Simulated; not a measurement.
# Mo2C3: what a guessed cell relaxes into

Where does this trial cell of Mo2C3 go when cell and atoms are let free?

Computed with an electronic-structure code (DFT PBE, scalar-relativistic, plane waves, PAW, unless a step's input says otherwise).

2 further runs of the same task are left out: 1 that didn't finish, 1 set aside as unsound or not needed.

## (1) The starting structure

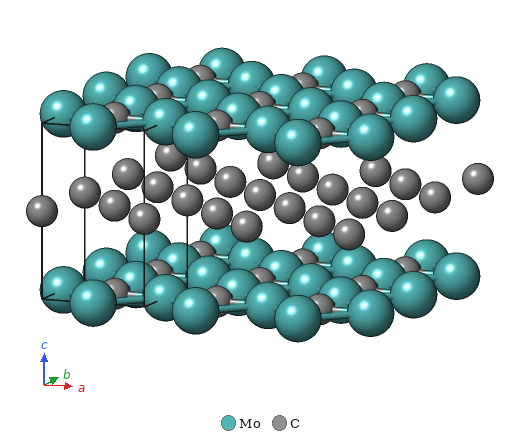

Start, viewed slightly off an axis; molybdenum teal, carbon grey. 3×3×1 cells are drawn. Atoms on the faces are drawn again on the opposite ones.

Structure file:

```cif
data_structure
_symmetry_space_group_name_H-M 'P 1'
_symmetry_Int_Tables_number 1
_cell_length_a 2.8994
_cell_length_b 2.8994
_cell_length_c 4.6741
_cell_angle_alpha 90.000
_cell_angle_beta 90.000
_cell_angle_gamma 90.000
_cell_volume 39.29
loop_
_atom_site_label
_atom_site_type_symbol
_atom_site_fract_x
_atom_site_fract_y
_atom_site_fract_z
_atom_site_occupancy
Mo1 Mo 0.00000 0.50000 0.00000 1
Mo2 Mo 0.50000 0.00000 0.00000 1
C1 C 0.50000 0.50000 0.00000 1
C2 C 0.50000 0.50000 0.50000 1
C3 C 0.00000 0.00000 0.50000 1
```

The cell is invented: random cell by space group and Wyckoff sites (P4/mmm, No. 123). The dimensions are guesses.

## (2) Probe: one point on a coarse mesh

input.yaml reads:

```yaml
crystal:
  lattice:
    - [2.89941723, 0.0, 0.0]
    - [0.0, 2.89941723, 0.0]
    - [0.0, 0.0, 4.67411671]
  atoms:
    - { symbol: Mo, position: [0.0, 0.5, 0.0] }
    - { symbol: Mo, position: [0.5, 0.0, 0.0] }
    - { symbol: C, position: [0.5, 0.5, 0.0] }
    - { symbol: C, position: [0.5, 0.5, 0.5] }
    - { symbol: C, position: [0.0, 0.0, 0.5] }
basis:
  ecutwfc: 420
kpoints:
  mp_grid: { grid: [6, 6, 4] }
hamiltonian:
  xc: pbe
scf:
  occupations: { method: gaussian, width: 0.1 }
  lower_state_search: "off"
output:
  forces: true
  stress: true
  eigenvalues: true
```

Run with:

```
dft run input.yaml --threads 1 --pin off --max-ram 2560MiB --backend cpu --events-out ev --progress --plain --runs-dir out
```

What it wrote, cut to the lines that bear on the results:

```text
Warning: RAYON_NUM_THREADS=1 ignored (pool sized by the plan → 1); use --threads N
[...]
Pseudopotentials: kind: paw
Pseudopotential: Mo, paw, valence charge 14, recommended cutoff 420 eV (normal), Mo.paw
Pseudopotential: C, paw, valence charge 4, recommended cutoff 420 eV (normal), C.paw
Functional definition: PBE
[...]
Crystal: 5 atoms, lattice volume = 39.294 Å³
Basis set: ecut = 420 eV, 771 PW (Γ), exchange–correlation on 40×40×64 points (8 copies of the dense FFT grid, shifted against one another)
Bands: 25, of which v1, the nominal top of the filled ones, is band 20 counted from 1 (19 counted from 0)
Symmetry: 16 space group operations
Space group: P4/mmm (ITA 123), of the structure as read, at distance tolerance 3.4e-5 Å
[...]
SCF converged after 8 iterations
Free energy (F): -10612.786636 eV
[...]
E sigma→0 (E₀):  -10612.782418 eV
Entropy (-TS):   -0.008435 eV (-1.687 meV/atom)
Fermi energy:    23.162637 eV
[...]
--- Forces (eV/Å), atoms counted from 1 ---
  atom   1  Mo    -0.00000000    -0.00000000     0.00000000
  atom   2  Mo     0.00000000    -0.00000000    -0.00000000
  atom   3  C     -0.00000000    -0.00000000    -0.00000000
  atom   4  C      0.00000000    -0.00000000    -0.00000000
  atom   5  C      0.00000000     0.00000000     0.00000000
[...]
--- Stress (GPa, compression-positive) ---
      578.173881      -0.000000       0.000000
       -0.000000     578.173881       0.000000
        0.000000       0.000000      28.780970
  P = ⅓ Tr σ = 395.0429 GPa (3950.429 kbar)
--- Band table (eV; the first three rows and the last of 30) ---
[... band rows left out ...]
[...]
```

It took 3.6 s on 1 thread of Arm Neoverse N1, shared host; peak memory 0.3 GiB.

From the probe: pressure 395.0 GPa, largest force 0.00 eV/Å, gap on this mesh none (metal). A cheap, loose relaxation comes first.

(Continued in part 2 of 3.)
